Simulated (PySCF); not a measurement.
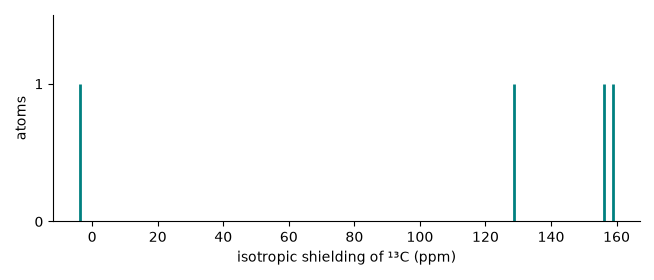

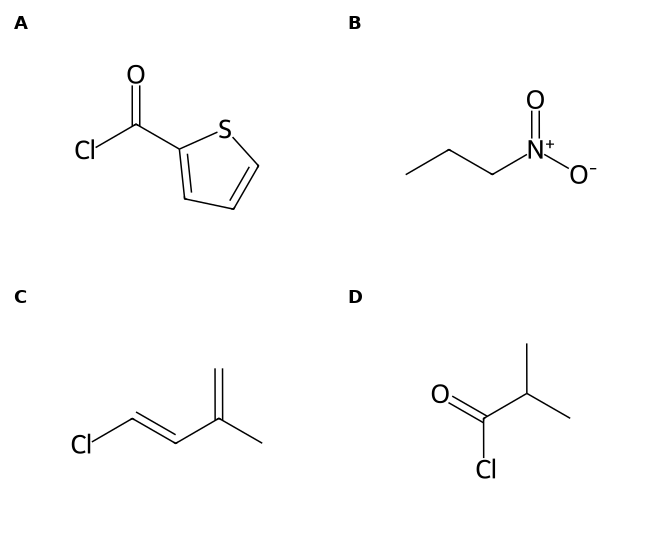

The sticks are computed shieldings of one of the molecules, for one fixed geometry (PBE0-D3(BJ)/def2-SVP) without averaging over rotations. Low shielding means a high chemical shift. Method: GIAO B97-D/pcSseg-1 NMR shielding, non-relativistic, gas phase (PySCF 2.14.0).

Match the spectrum to a structure.

Answer. D, `CC(C)C(=O)Cl`. Its 4 C atoms give lines at −3.8, 128.8, 156.1, 158.9 ppm.

Run times: 4 timed runs behind this (B97-D/pcSseg-1 NMR shielding; inputs of 11 to 13 atoms) took 17 to 26 s of wall time each, on one thread of Arm Neoverse V1 or Intel Xeon Platinum 8488C. The hosts were shared with other jobs.
